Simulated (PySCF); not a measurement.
# CH8O3Si3 (SMILES O=C[SiH2]O[SiH2]O[SiH3]): what the fields show

```yaml
atoms:
  - { symbol: O, position_ang: [-4.3051, -0.0540, 0.3591] }
  - { symbol: C, position_ang: [-3.2549, 0.5177, 0.2133] }
  - { symbol: Si, position_ang: [-1.6227, -0.3529, -0.2911] }
  - { symbol: O, position_ang: [-0.5731, 0.8655, -0.4375] }
  - { symbol: Si, position_ang: [0.9407, 1.3993, -0.7062] }
  - { symbol: O, position_ang: [1.9926, 0.1915, -0.5394] }
  - { symbol: Si, position_ang: [2.5843, -1.2467, -0.0732] }
  - { symbol: H, position_ang: [-3.2137, 1.6181, 0.3836] }
  - { symbol: H, position_ang: [-1.2126, -1.2652, 0.7744] }
  - { symbol: H, position_ang: [-1.7827, -1.0343, -1.5735] }
  - { symbol: H, position_ang: [1.0106, 1.8244, -2.0944] }
  - { symbol: H, position_ang: [1.1865, 2.3841, 0.3348] }
  - { symbol: H, position_ang: [3.4719, -0.9690, 1.0548] }
  - { symbol: H, position_ang: [3.2985, -1.7506, -1.2436] }
  - { symbol: H, position_ang: [1.4754, -2.1199, 0.3113] }
```

Geometry: GFN2-xTB.

Theory: PySCF 2.14.0, PBE0/pcSseg-1, SCF density, gas phase, non-relativistic.

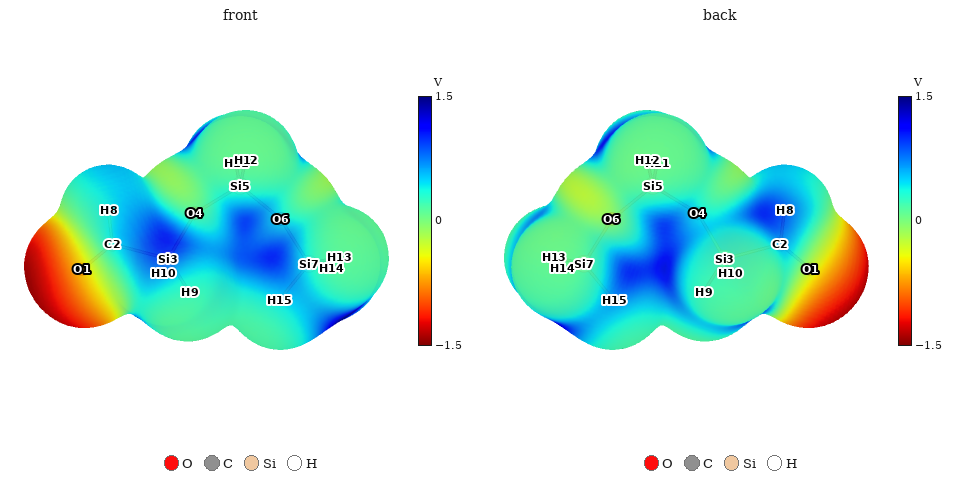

Figure 1. The molecular electrostatic potential painted on the density surface at 0.001 e/bohr³, seen from the front and from behind; the colour scale runs from red (negative) to blue (positive).

### Which sites attract a positive test charge, and which a negative one?

A positive charge is drawn to the negative regions and a negative charge to the positive ones. The most negative region (about −1.4 V) lies over O1, the most positive (about +1.3 V) over Si7. O1 is a likely acceptor of a hydrogen bond.

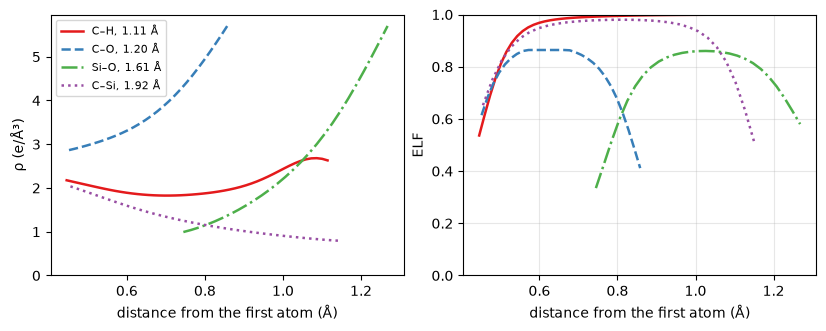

Figure 2. Total electron density and electron localisation function along straight lines between neighbouring atoms. The curves leave out the atomic cores.

### What can be read from the curves?

C–H (1.11 Å): the density is about 2 e/Å³ at the midpoint; the ELF climbs to about 1 towards the hydrogen, as it does in any bond to H (a covalent bond by its length).
C–O (1.20 Å): ρ at the midpoint is about 3.3 e/Å³; the ELF peaks at about 0.85 between the atoms; a multiple bond.
Si–O (1.61 Å): ρ at the midpoint is about 1.2 e/Å³; the ELF peaks at about 0.85 between the atoms (a short, strongly polar bond).
C–Si (1.92 Å): the density is about 0.95 e/Å³ at the midpoint; the ELF peaks at about 1 between the atoms: a shared electron pair.

The PBE0/pcSseg-1 NMR shielding run behind this (15 atoms in its input) took 26 s of wall time on one thread of Arm Neoverse V2, with a peak memory of 0.81 GiB. The host was shared, so the time is rough.
